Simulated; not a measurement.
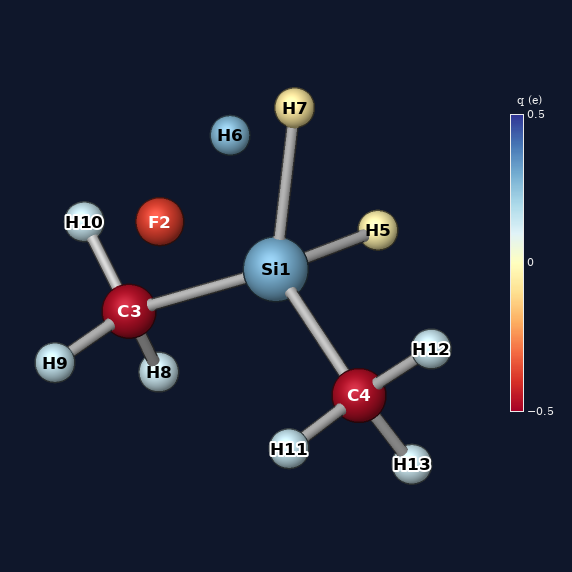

Atoms are coloured by their Mulliken charges. The geometry was computed by a saddle-point search with PBE0-D4/def2-TZVP. Method: RKS PBE0-D4/def2-TZVP.

**Which atom carries the highest charge (most positive or least negative)?**

Si1 (0.29 e).

**And the lowest?**

C3, C4 (−0.47 e).

List the Mulliken charges.

| atom | value (e) |
| --- | --- |
| Si1 | 0.29 |
| F2 | −0.37 |
| C3 | −0.47 |
| C4 | −0.47 |
| H5 | −0.04 |
| H6 | 0.27 |
| H7 | −0.06 |
| H8 | 0.14 |
| H9 | 0.15 |
| H10 | 0.14 |
| H11 | 0.15 |
| H12 | 0.14 |
| H13 | 0.14 |

Mulliken values depend strongly on the basis set and can even reverse the polarity of a bond.

Run time: the PBE0-D4/def2-TZVP vibrational analysis behind this (13 atoms in its input) took 10 min of wall time on 4 threads of AMD EPYC. The host was shared with other jobs. The program was a development build.
